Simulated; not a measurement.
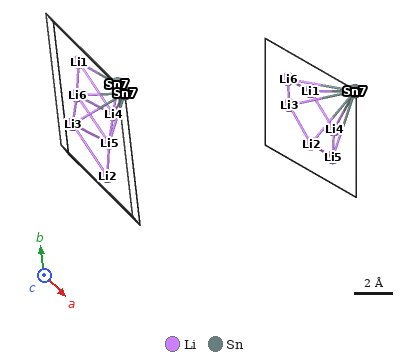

Two geometries of crystalline Li₆Sn (a generated structure, set up in P1) (coarse preliminary run), drawn at one scale. One is the start of a relaxation, the other its converged end. The picture is a ball-and-stick view of the cell of the calculation, seen along the c axis.

Method: DFT PBE, scalar-relativistic, plane waves, PAW. Settings: plane-wave cutoff 420 eV; k-point mesh 4 × 4 × 4; occupations gaussian; smearing width 0.2 eV; no spin polarisation; cell and atoms relaxed; force threshold 0.025 eV/Å; at most 60 steps.

### Which one is relaxed?

The left one is the relaxed one. The largest moves relative to the cell, 1.51 Å, are those of Li1 and Li2. Li1 goes along [−1 1 −1]. By element the largest moves are Li 1.51 Å, Sn 0.06 Å. The volume changes by −22.2 %, with a 5.859 → 5.455 Å (−6.9 %), b 6.048 → 7.420 Å (+22.7 %), c 6.039 → 5.431 Å (−10.1 %), α 110.7° → 114.0°, β 108.2° → 95.1°, γ 109.4° → 131.5°. Among the contacts that change: Li1–Li2 5.010 → 2.706 Å, Li3–Li4 4.839 → 2.866 Å, Li5–Li6 4.788 → 3.092 Å, Li4–Sn7 3.889 → 5.504 Å. Bond angles that change, for instance: Li3–Li1–Li5 116.7° → 177.5°, Li4–Li2–Li6 121.6° → 177.5°, Li2–Li5–Li4 120.5° → 176.3°. The space group (tolerance 0.01 Å) goes from P1 (No. 1) to P-1 (No. 2). Over 17 accepted moves (19 points after the start) the energy falls by 630 meV per atom. Largest force component: 0.21 eV/Å at the start, 0.0059 eV/Å at the end. Pressure: −0.22 GPa at the start and 0.04 GPa at the end. At 2 points the geometry stayed and the basis and grid were re-selected for the new cell (energy shift of 1.6 meV per atom at most each time).

Run time: the PBE cell relaxation behind this (7 atoms in its input) needed 2.6 min of wall time on one thread of AMD EPYC 7R13 (Zen 3), with a peak memory of 0.51 GiB. Command: `dft run input.yaml --threads 1 --pin off --max-ram 2560MiB --backend cpu --events-out ev --progress --plain --runs-dir out`. The host was shared with other jobs. The program was a development build.
